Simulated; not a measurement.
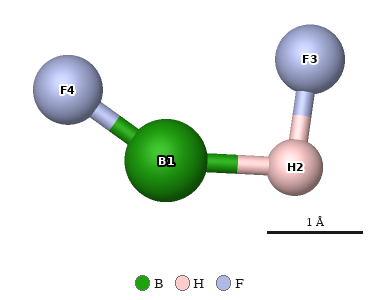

The structure as given in the input (ball-and-stick view, seen on its broad side; atoms are numbered from 1 in the order of the input). Bond lengths as drawn: B–F 1.27 Å, B–H 1.36 Å and F–H 1.16 Å.

Molecular dynamics of BHF2 (part 1 of 3)

The run: molecular dynamics of BHF2. Method and program: RKS B3LYP-D4/6-31G*.

It belongs to a series of runs on one base structure; here: dynamics from the highest image of the converged band. Figures and captions count atoms from 1; the log counts them from 0 in places.

Input
```yaml
crystal:
  periodic: [false, false, false]
  atoms:
    - { symbol: B, position_ang: [-0.329564, 8.6e-05, 0.35013] }
    - { symbol: H, position_ang: [0.860208, 7.6e-05, 1.011343] }
    - { symbol: F, position_ang: [1.520344, -0.000128, 0.062129] }
    - { symbol: F, position_ang: [-0.927289, -3.5e-05, -0.774803] }
basis:
  gaussian: { orbitals: "6-31G*" }
hamiltonian:
  xc: b3lyp
  dispersion: d4
md:
  timestep: 0.5
  n_steps: 200
  ensemble: nve
  temperature: 300.0
  initial_velocities: maxwell_boltzmann
  seed: 7338
```

Machine: 1 thread of AMD EPYC (Zen 3), 32 GiB of memory available, shared host.

Command:
```bash
dft run input.yaml --threads 1 --pin off --max-ram 2048MiB --backend cpu --events-out ev --progress --plain --runs-dir out
```

Log
```
Engine: dft, x86_64-unknown-linux-gnu
Functional definition: B3LYP
  parameter a0 = 0.2
  parameter ax = 0.72
  parameter ac = 0.81
  exchange = (1 - a0 - ax)*slater_x + ax*b88_x + a0*exact_x
  correlation = (1 - ac)*vwn_rpa_c + ac*lyp_c
466 factors; integrals over basis functions are off by at most 5.4e-4 eV
mean field evaluation 1: about -6122.2773 eV, gradient 3.7e1 eV
mean field evaluation 2: about -6111.3615 eV, gradient 8.9e1 eV
mean field evaluation 4: about -6124.4475 eV, gradient 4.8e0 eV
mean field evaluation 8: about -6124.4814 eV, gradient 1.5e-2 eV
mean field -6124.48140904 eV, -225.0705404595 hartree, gradient 4.6e-5 eV, S^2 0.000000; 0 other end points of the search recorded, 0 dependent functions left out
the calculation of the forces begins
reference -6124.48153717 eV, -225.0705451682 hartree; 12, 12 occupied and 35, 35 virtual orbitals, 466 factors
md step     0: t =     0.00 fs  T =   300.0 K  F+E_penalty+E_count = -6124.53076739 eV  E_kin = 0.077556 eV  conserved = -6124.45321139 eV  (23 SCF iters)
these checks for a lower state are left out or cut short: starts, cluster_reference, orbital_swaps, neighbouring_geometries, increment
466 factors; integrals over basis functions are off by at most 5.2e-4 eV
mean field evaluation 16: about -6124.4817 eV, gradient 3.6e-3 eV
mean field -6124.48198534 eV, -225.0705616382 hartree, gradient 2.9e-5 eV, S^2 0.000000; 0 other end points of the search recorded, 0 dependent functions left out
the calculation of the forces begins
reference -6124.48211356 eV, -225.0705663502 hartree; 12, 12 occupied and 35, 35 virtual orbitals, 466 factors
md step     1: t =     0.50 fs  T =   302.3 K  F+E_penalty+E_count = -6124.53135645 eV  E_kin = 0.078145 eV  conserved = -6124.45321192 eV  (24 SCF iters)
[... from here on the SCF iterations and repeated set-up lines of each step are left out, up to the last step ...]
md step     2: t =     1.00 fs  T =   307.1 K  F+E_penalty+E_count = -6124.53259490 eV  E_kin = 0.079385 eV  conserved = -6124.45320945 eV  (24 SCF iters)
md step     3: t =     1.50 fs  T =   314.6 K  F+E_penalty+E_count = -6124.53454278 eV  E_kin = 0.081337 eV  conserved = -6124.45320617 eV  (24 SCF iters)
md step     4: t =     2.00 fs  T =   325.2 K  F+E_penalty+E_count = -6124.53728169 eV  E_kin = 0.084077 eV  conserved = -6124.45320517 eV  (24 SCF iters)
md step     5: t =     2.50 fs  T =   339.1 K  F+E_penalty+E_count = -6124.54087387 eV  E_kin = 0.087665 eV  conserved = -6124.45320906 eV  (24 SCF iters)
md step     6: t =     3.00 fs  T =   356.3 K  F+E_penalty+E_count = -6124.54532269 eV  E_kin = 0.092102 eV  conserved = -6124.45322043 eV  (24 SCF iters)
md step     7: t =     3.50 fs  T =   376.4 K  F+E_penalty+E_count = -6124.55053698 eV  E_kin = 0.097296 eV  conserved = -6124.45324125 eV  (24 SCF iters)
md step     8: t =     4.00 fs  T =   398.6 K  F+E_penalty+E_count = -6124.55630727 eV  E_kin = 0.103035 eV  conserved = -6124.45327234 eV  (24 SCF iters)
md step     9: t =     4.50 fs  T =   421.6 K  F+E_penalty+E_count = -6124.56230553 eV  E_kin = 0.108997 eV  conserved = -6124.45330831 eV  (24 SCF iters, 3 dispersion substeps)
md step    10: t =     5.00 fs  T =   444.0 K  F+E_penalty+E_count = -6124.56812853 eV  E_kin = 0.114789 eV  conserved = -6124.45333950 eV  (23 SCF iters, 3 dispersion substeps)
md step    11: t =     5.50 fs  T =   464.5 K  F+E_penalty+E_count = -6124.57343167 eV  E_kin = 0.120080 eV  conserved = -6124.45335207 eV  (23 SCF iters, 3 dispersion substeps)
md step    12: t =     6.00 fs  T =   482.9 K  F+E_penalty+E_count = -6124.57815970 eV  E_kin = 0.124827 eV  conserved = -6124.45333289 eV  (23 SCF iters, 3 dispersion substeps)
md step    13: t =     6.50 fs  T =   500.9 K  F+E_penalty+E_count = -6124.58277153 eV  E_kin = 0.129493 eV  conserved = -6124.45327817 eV  (23 SCF iters, 3 dispersion substeps)
md step    14: t =     7.00 fs  T =   522.5 K  F+E_penalty+E_count = -6124.58827354 eV  E_kin = 0.135071 eV  conserved = -6124.45320287 eV  (23 SCF iters, 3 dispersion substeps)
md step    15: t =     7.50 fs  T =   552.4 K  F+E_penalty+E_count = -6124.59594108 eV  E_kin = 0.142800 eV  conserved = -6124.45314099 eV  (23 SCF iters, 3 dispersion substeps)
md step    16: t =     8.00 fs  T =   594.3 K  F+E_penalty+E_count = -6124.60677407 eV  E_kin = 0.153643 eV  conserved = -6124.45313119 eV  (23 SCF iters, 3 dispersion substeps)
md step    17: t =     8.50 fs  T =   648.8 K  F+E_penalty+E_count = -6124.62092168 eV  E_kin = 0.167729 eV  conserved = -6124.45319288 eV  (23 SCF iters, 3 dispersion substeps)
md step    18: t =     9.00 fs  T =   712.2 K  F+E_penalty+E_count = -6124.63741882 eV  E_kin = 0.184109 eV  conserved = -6124.45330959 eV  (23 SCF iters, 3 dispersion substeps)
md step    19: t =     9.50 fs  T =   777.6 K  F+E_penalty+E_count = -6124.65445850 eV  E_kin = 0.201023 eV  conserved = -6124.45343540 eV  (22 SCF iters, 3 dispersion substeps)
md step    20: t =    10.00 fs  T =   837.8 K  F+E_penalty+E_count = -6124.67009821 eV  E_kin = 0.216578 eV  conserved = -6124.45351989 eV  (23 SCF iters, 3 dispersion substeps)
md step    21: t =    10.50 fs  T =   887.7 K  F+E_penalty+E_count = -6124.68303094 eV  E_kin = 0.229497 eV  conserved = -6124.45353356 eV  (23 SCF iters, 3 dispersion substeps)
md step    22: t =    11.00 fs  T =   926.7 K  F+E_penalty+E_count = -6124.69304529 eV  E_kin = 0.239568 eV  conserved = -6124.45347744 eV  (22 SCF iters, 3 dispersion substeps)
md step    23: t =    11.50 fs  T =   957.9 K  F+E_penalty+E_count = -6124.70102038 eV  E_kin = 0.247644 eV  conserved = -6124.45337686 eV  (23 SCF iters, 3 dispersion substeps)
md step    24: t =    12.00 fs  T =   987.4 K  F+E_penalty+E_count = -6124.70853756 eV  E_kin = 0.255269 eV  conserved = -6124.45326866 eV  (23 SCF iters, 3 dispersion substeps)
md step    25: t =    12.50 fs  T =  1021.6 K  F+E_penalty+E_count = -6124.71730240 eV  E_kin = 0.264113 eV  conserved = -6124.45318961 eV  (22 SCF iters, 3 dispersion substeps)
md step    26: t =    13.00 fs  T =  1065.3 K  F+E_penalty+E_count = -6124.72856199 eV  E_kin = 0.275394 eV  conserved = -6124.45316833 eV  (23 SCF iters, 3 dispersion substeps)
md step    27: t =    13.50 fs  T =  1119.6 K  F+E_penalty+E_count = -6124.74265155 eV  E_kin = 0.289432 eV  conserved = -6124.45321990 eV  (23 SCF iters, 3 dispersion substeps)
md step    28: t =    14.00 fs  T =  1181.5 K  F+E_penalty+E_count = -6124.75876873 eV  E_kin = 0.305429 eV  conserved = -6124.45333950 eV  (23 SCF iters, 3 dispersion substeps)
md step    29: t =    14.50 fs  T =  1243.9 K  F+E_penalty+E_count = -6124.77507472 eV  E_kin = 0.321579 eV  conserved = -6124.45349610 eV  (23 SCF iters, 3 dispersion substeps)
md step    30: t =    15.00 fs  T =  1298.1 K  F+E_penalty+E_count = -6124.78920994 eV  E_kin = 0.335579 eV  conserved = -6124.45363118 eV  (23 SCF iters, 3 dispersion substeps)
md step    31: t =    15.50 fs  T =  1336.6 K  F+E_penalty+E_count = -6124.79921923 eV  E_kin = 0.345546 eV  conserved = -6124.45367298 eV  (23 SCF iters, 3 dispersion substeps)
md step    32: t =    16.00 fs  T =  1358.0 K  F+E_penalty+E_count = -6124.80463501 eV  E_kin = 0.351061 eV  conserved = -6124.45357427 eV  (23 SCF iters, 3 dispersion substeps)
md step    33: t =    16.50 fs  T =  1368.4 K  F+E_penalty+E_count = -6124.80713116 eV  E_kin = 0.353770 eV  conserved = -6124.45336115 eV  (22 SCF iters, 3 dispersion substeps)
md step    34: t =    17.00 fs  T =  1380.6 K  F+E_penalty+E_count = -6124.81005040 eV  E_kin = 0.356903 eV  conserved = -6124.45314747 eV  (23 SCF iters, 3 dispersion substeps)
md step    35: t =    17.50 fs  T =  1406.4 K  F+E_penalty+E_count = -6124.81665746 eV  E_kin = 0.363585 eV  conserved = -6124.45307237 eV  (23 SCF iters, 3 dispersion substeps)
md step    36: t =    18.00 fs  T =  1450.1 K  F+E_penalty+E_count = -6124.82807663 eV  E_kin = 0.374885 eV  conserved = -6124.45319208 eV  (22 SCF iters, 3 dispersion substeps)
md step    37: t =    18.50 fs  T =  1504.9 K  F+E_penalty+E_count = -6124.84248085 eV  E_kin = 0.389053 eV  conserved = -6124.45342832 eV  (23 SCF iters, 3 dispersion substeps)
md step    38: t =    19.00 fs  T =  1557.4 K  F+E_penalty+E_count = -6124.85625321 eV  E_kin = 0.402620 eV  conserved = -6124.45363281 eV  (23 SCF iters, 3 dispersion substeps)
md step    39: t =    19.50 fs  T =  1595.7 K  F+E_penalty+E_count = -6124.86620813 eV  E_kin = 0.412511 eV  conserved = -6124.45369699 eV  (23 SCF iters, 3 dispersion substeps)
md step    40: t =    20.00 fs  T =  1615.6 K  F+E_penalty+E_count = -6124.87126881 eV  E_kin = 0.417661 eV  conserved = -6124.45360771 eV  (23 SCF iters, 3 dispersion substeps)
md step    41: t =    20.50 fs  T =  1621.9 K  F+E_penalty+E_count = -6124.87273128 eV  E_kin = 0.419304 eV  conserved = -6124.45342709 eV  (23 SCF iters, 3 dispersion substeps)
md step    42: t =    21.00 fs  T =  1625.1 K  F+E_penalty+E_count = -6124.87335322 eV  E_kin = 0.420111 eV  conserved = -6124.45324198 eV  (23 SCF iters, 3 dispersion substeps)
md step    43: t =    21.50 fs  T =  1635.8 K  F+E_penalty+E_count = -6124.87600590 eV  E_kin = 0.422880 eV  conserved = -6124.45312553 eV  (23 SCF iters, 3 dispersion substeps)
md step    44: t =    22.00 fs  T =  1660.9 K  F+E_penalty+E_count = -6124.88250382 eV  E_kin = 0.429384 eV  conserved = -6124.45311994 eV  (23 SCF iters, 3 dispersion substeps)
md step    45: t =    22.50 fs  T =  1700.8 K  F+E_penalty+E_count = -6124.89292044 eV  E_kin = 0.439690 eV  conserved = -6124.45323069 eV  (23 SCF iters, 3 dispersion substeps)
md step    46: t =    23.00 fs  T =  1748.7 K  F+E_penalty+E_count = -6124.90550455 eV  E_kin = 0.452080 eV  conserved = -6124.45342434 eV  (22 SCF iters, 3 dispersion substeps)
md step    47: t =    23.50 fs  T =  1793.3 K  F+E_penalty+E_count = -6124.91723996 eV  E_kin = 0.463612 eV  conserved = -6124.45362825 eV  (22 SCF iters, 3 dispersion substeps)
md step    48: t =    24.00 fs  T =  1823.0 K  F+E_penalty+E_count = -6124.92502029 eV  E_kin = 0.471276 eV  conserved = -6124.45374435 eV  (22 SCF iters, 3 dispersion substeps)
md step    49: t =    24.50 fs  T =  1831.5 K  F+E_penalty+E_count = -6124.92717438 eV  E_kin = 0.473483 eV  conserved = -6124.45369107 eV  (22 SCF iters, 3 dispersion substeps)
md step    50: t =    25.00 fs  T =  1822.7 K  F+E_penalty+E_count = -6124.92466318 eV  E_kin = 0.471195 eV  conserved = -6124.45346826 eV  (22 SCF iters, 3 dispersion substeps)
md step    51: t =    25.50 fs  T =  1809.5 K  F+E_penalty+E_count = -6124.92098863 eV  E_kin = 0.467794 eV  conserved = -6124.45319487 eV  (22 SCF iters, 3 dispersion substeps)
md step    52: t =    26.00 fs  T =  1807.5 K  F+E_penalty+E_count = -6124.92033367 eV  E_kin = 0.467281 eV  conserved = -6124.45305226 eV  (23 SCF iters, 3 dispersion substeps)
md step    53: t =    26.50 fs  T =  1824.6 K  F+E_penalty+E_count = -6124.92484722 eV  E_kin = 0.471703 eV  conserved = -6124.45314385 eV  (23 SCF iters, 3 dispersion substeps)
md step    54: t =    27.00 fs  T =  1855.6 K  F+E_penalty+E_count = -6124.93312321 eV  E_kin = 0.479721 eV  conserved = -6124.45340242 eV  (24 SCF iters, 3 dispersion substeps)
md step    55: t =    27.50 fs  T =  1885.9 K  F+E_penalty+E_count = -6124.94119200 eV  E_kin = 0.487542 eV  conserved = -6124.45364984 eV  (22 SCF iters, 3 dispersion substeps)
md step    56: t =    28.00 fs  T =  1900.9 K  F+E_penalty+E_count = -6124.94517460 eV  E_kin = 0.491433 eV  conserved = -6124.45374137 eV  (22 SCF iters, 3 dispersion substeps)
md step    57: t =    28.50 fs  T =  1894.9 K  F+E_penalty+E_count = -6124.94351309 eV  E_kin = 0.489863 eV  conserved = -6124.45364971 eV  (22 SCF iters, 3 dispersion substeps)
md step    58: t =    29.00 fs  T =  1872.3 K  F+E_penalty+E_count = -6124.93747748 eV  E_kin = 0.484032 eV  conserved = -6124.45344519 eV  (22 SCF iters, 3 dispersion substeps)
md step    59: t =    29.50 fs  T =  1844.8 K  F+E_penalty+E_count = -6124.93015091 eV  E_kin = 0.476920 eV  conserved = -6124.45323118 eV  (23 SCF iters, 3 dispersion substeps)
md step    60: t =    30.00 fs  T =  1824.8 K  F+E_penalty+E_count = -6124.92483388 eV  E_kin = 0.471740 eV  conserved = -6124.45309370 eV  (23 SCF iters, 3 dispersion substeps)
md step    61: t =    30.50 fs  T =  1820.3 K  F+E_penalty+E_count = -6124.92366642 eV  E_kin = 0.470586 eV  conserved = -6124.45308018 eV  (23 SCF iters, 3 dispersion substeps)
md step    62: t =    31.00 fs  T =  1832.2 K  F+E_penalty+E_count = -6124.92685084 eV  E_kin = 0.473656 eV  conserved = -6124.45319480 eV  (23 SCF iters, 3 dispersion substeps)
md step    63: t =    31.50 fs  T =  1853.6 K  F+E_penalty+E_count = -6124.93258549 eV  E_kin = 0.479188 eV  conserved = -6124.45339767 eV  (23 SCF iters, 3 dispersion substeps)
md step    64: t =    32.00 fs  T =  1872.7 K  F+E_penalty+E_count = -6124.93772467 eV  E_kin = 0.484117 eV  conserved = -6124.45360719 eV  (22 SCF iters, 3 dispersion substeps)
md step    65: t =    32.50 fs  T =  1877.5 K  F+E_penalty+E_count = -6124.93909434 eV  E_kin = 0.485377 eV  conserved = -6124.45371747 eV  (22 SCF iters, 3 dispersion substeps)
md step    66: t =    33.00 fs  T =  1862.5 K  F+E_penalty+E_count = -6124.93513567 eV  E_kin = 0.481489 eV  conserved = -6124.45364635 eV  (22 SCF iters, 3 dispersion substeps)
md step    67: t =    33.50 fs  T =  1832.4 K  F+E_penalty+E_count = -6124.92710469 eV  E_kin = 0.473700 eV  conserved = -6124.45340448 eV  (23 SCF iters, 3 dispersion substeps)
md step    68: t =    34.00 fs  T =  1801.3 K  F+E_penalty+E_count = -6124.91880940 eV  E_kin = 0.465681 eV  conserved = -6124.45312862 eV  (24 SCF iters, 3 dispersion substeps)
md step    69: t =    34.50 fs  T =  1785.1 K  F+E_penalty+E_count = -6124.91448349 eV  E_kin = 0.461475 eV  conserved = -6124.45300882 eV  (24 SCF iters, 3 dispersion substeps)
md step    70: t =    35.00 fs  T =  1790.2 K  F+E_penalty+E_count = -6124.91594690 eV  E_kin = 0.462811 eV  conserved = -6124.45313592 eV  (24 SCF iters, 3 dispersion substeps)
md step    71: t =    35.50 fs  T =  1809.7 K  F+E_penalty+E_count = -6124.92126947 eV  E_kin = 0.467851 eV  conserved = -6124.45341877 eV  (24 SCF iters, 3 dispersion substeps)
md step    72: t =    36.00 fs  T =  1827.5 K  F+E_penalty+E_count = -6124.92611421 eV  E_kin = 0.472448 eV  conserved = -6124.45366624 eV  (24 SCF iters, 3 dispersion substeps)
md step    73: t =    36.50 fs  T =  1829.1 K  F+E_penalty+E_count = -6124.92659370 eV  E_kin = 0.472854 eV  conserved = -6124.45374011 eV  (24 SCF iters, 3 dispersion substeps)
md step    74: t =    37.00 fs  T =  1809.5 K  F+E_penalty+E_count = -6124.92141782 eV  E_kin = 0.467789 eV  conserved = -6124.45362894 eV  (24 SCF iters, 3 dispersion substeps)
md step    75: t =    37.50 fs  T =  1774.5 K  F+E_penalty+E_count = -6124.91216769 eV  E_kin = 0.458752 eV  conserved = -6124.45341521 eV  (24 SCF iters, 3 dispersion substeps)
md step    76: t =    38.00 fs  T =  1736.4 K  F+E_penalty+E_count = -6124.90208911 eV  E_kin = 0.448883 eV  conserved = -6124.45320611 eV  (24 SCF iters, 3 dispersion substeps)
md step    77: t =    38.50 fs  T =  1707.2 K  F+E_penalty+E_count = -6124.89442704 eV  E_kin = 0.441342 eV  conserved = -6124.45308509 eV  (24 SCF iters, 3 dispersion substeps)
md step    78: t =    39.00 fs  T =  1694.2 K  F+E_penalty+E_count = -6124.89108132 eV  E_kin = 0.437988 eV  conserved = -6124.45309363 eV  (24 SCF iters, 3 dispersion substeps)
md step    79: t =    39.50 fs  T =  1696.9 K  F+E_penalty+E_count = -6124.89192284 eV  E_kin = 0.438695 eV  conserved = -6124.45322815 eV  (24 SCF iters, 3 dispersion substeps)
md step    80: t =    40.00 fs  T =  1707.5 K  F+E_penalty+E_count = -6124.89485378 eV  E_kin = 0.441414 eV  conserved = -6124.45343996 eV  (22 SCF iters, 3 dispersion substeps)
md step    81: t =    40.50 fs  T =  1713.5 K  F+E_penalty+E_count = -6124.89661010 eV  E_kin = 0.442971 eV  conserved = -6124.45363914 eV  (23 SCF iters, 3 dispersion substeps)
md step    82: t =    41.00 fs  T =  1703.9 K  F+E_penalty+E_count = -6124.89420018 eV  E_kin = 0.440482 eV  conserved = -6124.45371775 eV  (23 SCF iters, 3 dispersion substeps)
md step    83: t =    41.50 fs  T =  1674.8 K  F+E_penalty+E_count = -6124.88656845 eV  E_kin = 0.432964 eV  conserved = -6124.45360437 eV  (23 SCF iters, 3 dispersion substeps)
md step    84: t =    42.00 fs  T =  1633.5 K  F+E_penalty+E_count = -6124.87561652 eV  E_kin = 0.422283 eV  conserved = -6124.45333384 eV  (23 SCF iters, 3 dispersion substeps)
md step    85: t =    42.50 fs  T =  1595.7 K  F+E_penalty+E_count = -6124.86557292 eV  E_kin = 0.412508 eV  conserved = -6124.45306529 eV  (23 SCF iters, 3 dispersion substeps)
md step    86: t =    43.00 fs  T =  1576.5 K  F+E_penalty+E_count = -6124.86054651 eV  E_kin = 0.407561 eV  conserved = -6124.45298556 eV  (23 SCF iters, 3 dispersion substeps)
md step    87: t =    43.50 fs  T =  1580.5 K  F+E_penalty+E_count = -6124.86174690 eV  E_kin = 0.408593 eV  conserved = -6124.45315359 eV  (24 SCF iters, 3 dispersion substeps)
md step    88: t =    44.00 fs  T =  1598.2 K  F+E_penalty+E_count = -6124.86661938 eV  E_kin = 0.413173 eV  conserved = -6124.45344608 eV  (24 SCF iters, 3 dispersion substeps)
md step    89: t =    44.50 fs  T =  1613.0 K  F+E_penalty+E_count = -6124.87066243 eV  E_kin = 0.416994 eV  conserved = -6124.45366827 eV  (24 SCF iters, 3 dispersion substeps)
```

The B3LYP-D4/6-31G* dynamics run behind this (4 atoms in its input) took 98 s on one thread of AMD EPYC 7R43 (Zen 3). The machine was shared with other jobs. The program was a development build.
